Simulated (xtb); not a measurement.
# Geometry relaxation of C₂F₃O (part 1 of 2)

The run: geometry relaxation of C₂F₃O, multiplicity 2. Method and program: GFN2-xTB, GBSA solvent acetone (xtb 6.7.1).

The geometry was optimised with GFN2-xTB.

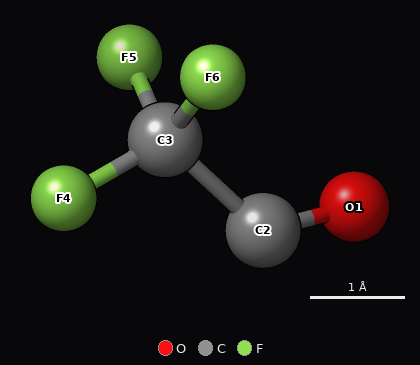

Figure 1. The input geometry (ball-and-stick view, seen at a tilt; atoms are numbered from 1 in the order of the input). Bond lengths as drawn: C–C 1.54 Å, C–F 1.33 to 1.34 Å and C–O 1.17 Å.

The input (coord)
```
$coord
      0.874962092963     -3.028229422929      2.172769303572  o
     -0.453401989081     -2.030907563397      0.702297816956  c
     -0.157603158794      0.612365750685     -0.478497552016  c
     -1.756368152011      0.986607112406     -2.377521129175  f
      2.178703043604      0.962380823488     -1.374378913179  f
     -0.606904442185      2.376840827771      1.268006229624  f
$end
```

Machine: 1 thread of Arm Neoverse V2, 24 GiB of memory available, shared host.

Launch command:
```bash
xtb coord --gbsa acetone bar1M --opt sloppy --chrg 0 -u 1 --wbo > run.log
```

The program's output
```
* xtb version 6.7.1
   ID    Z sym.   atoms
    1    8 o      1
    2    6 c      2, 3
    3    9 f      4-6

           -------------------------------------------------
          |                Calculation Setup                |
           -------------------------------------------------

          program call               : xtb coord --gbsa acetone bar1M --opt sloppy --chrg 0 -u 1 --wbo
          coordinate file            : coord
          omp threads                :                     1

           -------------------------------------------------
          |                 G F N 2 - x T B                 |
           -------------------------------------------------

      * Hamiltonian:
        H0-scaling (s, p, d)           1.850000    2.230000    2.230000
        zeta-weighting                 0.500000
      * Dispersion:
        s8                             2.700000
        a1                             0.520000
        a2                             5.000000
        s9                             5.000000
      * Repulsion:
        kExp                           1.500000    1.000000
        rExp                           1.000000
      * Coulomb:
        alpha                          2.000000
        third order                    shell-resolved
        anisotropic                    true
        a3                             3.000000
        a5                             4.000000
        cn-shift                       1.200000
        cn-exp                         4.000000
        max-rad                        5.000000

      * Solvation model:               GBSA
        Solvent                        acetone
        Parameter file                 internal GFN2-xTB/GBSA
        Dielectric constant                2.0700E+01
        Reference state                gsolv [1 bar gas/1 M solution]
        Free energy shift                  7.0468E-03 Eh       4.4219E+00 kcal/mol
        Temperature                        2.9815E+02 K
        Density                            7.9000E-01 kg/L
        Solvent mass                       5.8080E+01 g/mol
        Interaction kernel             Still
        Born radius scaling (c1)           1.6568E+00
        Born radii integrator          GBOBC
        Born offset                        0.0000E+00 a0       0.0000E+00 AA
        H-bond correction              true
        Ion screening                  false
        Surface tension                    1.0000E-05 Eh       1.5569E+01 dyn/cm
        Grid points                               230 per atom

          ...................................................
          :                      SETUP                      :
          :.................................................:
          :  # basis functions                  24          :
          :  # atomic orbitals                  24          :
          :  # shells                           12          :
          :  # electrons                        35          :
          :  max. iterations                   250          :
          :  Hamiltonian                  GFN2-xTB          :
          :  restarted?                      false          :
          :  GBSA solvation                   true          :
          :  PC potential                    false          :
          :  electronic temp.          300.0000000     K    :
          :  accuracy                    1.0000000          :
          :  -> integral cutoff          0.2500000E+02      :
          :  -> integral neglect         0.1000000E-07      :
          :  -> SCF convergence          0.1000000E-05 Eh   :
          :  -> wf. convergence          0.1000000E-03 e    :
          :  Broyden damping             0.4000000          :
          :  net charge                          0          :
          :  unpaired electrons                  1          :
          ...................................................

 iter      E             dE          RMSdq      gap      omega  full diag
   1    -22.4923237 -0.224923E+02  0.578E+00    1.41       0.0  T
   2    -22.5233812 -0.310575E-01  0.317E+00    1.48       1.0  T
   3    -22.5243129 -0.931748E-03  0.138E+00    1.39       1.0  T
   4    -22.5253539 -0.104097E-02  0.155E-01    1.39       1.0  T
   5    -22.5253663 -0.123740E-04  0.777E-02    1.39       1.0  T
   6    -22.5253765 -0.101965E-04  0.186E-02    1.40       2.2  T
   7    -22.5253771 -0.656941E-06  0.946E-03    1.39       4.3  T
   8    -22.5253775 -0.365018E-06  0.113E-03    1.39      36.0  T
   9    -22.5253775 -0.394745E-08  0.231E-04    1.39     176.7  T
  10    -22.5253775 -0.812221E-10  0.594E-05    1.39     687.7  T

   *** convergence criteria satisfied after 10 iterations ***

         #    Occupation            Energy/Eh            Energy/eV
      -------------------------------------------------------------
         1        2.0000           -0.9183554             -24.9897
       ...           ...                  ...                  ...
        12        2.0000           -0.5827368             -15.8571
        13        2.0000           -0.5825430             -15.8518
        14        2.0000           -0.5716225             -15.5546
        15        2.0000           -0.5693302             -15.4923
        16        2.0000           -0.5682883             -15.4639
        17        2.0000           -0.5442173             -14.8089
        18        1.0000           -0.3911007             -10.6424 (HOMO)
        19                         -0.3398649              -9.2482 (LUMO)
        20                          0.0039458               0.1074
        21                          0.0513976               1.3986
        22                          0.0683152               1.8590
        23                          0.1011786               2.7532
        24                          0.6278037              17.0834
      -------------------------------------------------------------
                  HL-Gap            0.0512358 Eh            1.3942 eV
             Fermi-level           -0.4165709 Eh          -11.3355 eV

 SCC (total)                   0 d,  0 h,  0 min,  0.003 sec
 SCC setup                      ...        0 min,  0.000 sec (  5.142%)
 Dispersion                     ...        0 min,  0.000 sec (  1.071%)
 classical contributions        ...        0 min,  0.000 sec (  0.163%)
 integral evaluation            ...        0 min,  0.000 sec ( 13.514%)
 iterations                     ...        0 min,  0.001 sec ( 53.428%)
 molecular gradient             ...        0 min,  0.001 sec ( 23.812%)
 printout                       ...        0 min,  0.000 sec (  2.474%)

         :::::::::::::::::::::::::::::::::::::::::::::::::::::
         ::                     SUMMARY                     ::
         :::::::::::::::::::::::::::::::::::::::::::::::::::::
         :: total energy             -22.430716342754 Eh    ::
         :: w/o Gsasa/hb/shift       -22.433749210352 Eh    ::
         :: gradient norm              0.002780892154 Eh/a0 ::
         :: HOMO-LUMO gap              1.394196976939 eV    ::
         ::.................................................::
         :: SCC energy               -22.525377197471 Eh    ::
         :: -> isotropic ES            0.048826307618 Eh    ::
         :: -> anisotropic ES          0.004283211399 Eh    ::
         :: -> anisotropic XC         -0.019308253514 Eh    ::
         :: -> dispersion             -0.002619924262 Eh    ::
         :: -> Gsolv                   0.001773220676 Eh    ::
         ::    -> Gelec               -0.001259646922 Eh    ::
         ::    -> Gsasa               -0.004013929743 Eh    ::
         ::    -> Ghb                  0.000000000000 Eh    ::
         ::    -> Gshift               0.007046797341 Eh    ::
         :: repulsion energy           0.094660854717 Eh    ::
         :: add. restraining           0.000000000000 Eh    ::
         :: total charge              -0.000000000000 e     ::
         :::::::::::::::::::::::::::::::::::::::::::::::::::::

      -----------------------------------------------------------
     |                   =====================                   |
     |                        A N C O P T                        |
     |                   =====================                   |
     |               Approximate Normal Coordinate               |
     |                Rational Function Optimizer                |
      -----------------------------------------------------------

          ...................................................
          :                      SETUP                      :
          :.................................................:
          :   optimization level            sloppy          :
          :   max. optcycles                   200          :
          :   ANC micro-cycles                  20          :
          :   degrees of freedom                12          :
          :.................................................:
          :   RF solver                   davidson          :
          :   write xtbopt.log                true          :
          :   linear?                        false          :
          :   energy convergence         0.1000000E-03 Eh   :
          :   grad. convergence          0.6000000E-02 Eh/α :
          :   maximum RF displ.          1.0000000          :
          :   Hlow (freq-cutoff)         0.1000000E-01      :
          :   Hmax (freq-cutoff)         5.0000000          :
          :   S6 in model hess.         20.0000000          :
          ...................................................

generating ANC from exact Hessian ...
Using Lindh-Hessian (1995)
 Shifting diagonal of input Hessian by    0.0000000000000000
 Lowest  eigenvalues of input Hessian
    0.000000    0.000000    0.000000    0.000000    0.000000    0.000000
    0.052854    0.064111    0.143554    0.169123    0.251255    0.274760
    0.322602    0.627760    1.340475    1.739597    1.770767    2.175966
 Highest eigenvalues
    0.322602    0.627760    1.340475    1.739597    1.770767    2.175966

........................................................................
.............................. CYCLE    1 ..............................
........................................................................

 iter      E             dE          RMSdq      gap      omega  full diag
   1    -22.5253775 -0.225254E+02  0.129E-05    1.39       0.0  T
   2    -22.5253775 -0.120792E-12  0.922E-06    1.39    4429.4  T
   3    -22.5253775 -0.319744E-13  0.516E-06    1.39    7909.5  T
     SCC iter.                  ...        0 min,  0.000 sec
     gradient                   ...        0 min,  0.001 sec
 * total energy  :   -22.4307163 Eh     change       -0.3360867E-11 Eh
   gradient norm :     0.0027802 Eh/α   predicted     0.0000000E+00 (-100.00%)
   displ. norm   :     0.0064924 α      lambda       -0.1165028E-04
   maximum displ.:     0.0039861 α      in ANC's #3, #5, #1, ...

   *** GEOMETRY OPTIMIZATION CONVERGED AFTER 1 ITERATIONS ***

------------------------------------------------------------------------
 total energy gain   :        -0.0000000 Eh       -0.0000 kcal/mol
 total RMSD          :         0.0000000 a0        0.0000 Å
 total power (kW/mol):        -0.0000000 (step)   -0.0000 (real)
------------------------------------------------------------------------
```

Cost: the xtb run behind this (6 atoms in its input) took 0.02 s on one thread of Arm Neoverse V2. The machine was shared, so the time is rough.
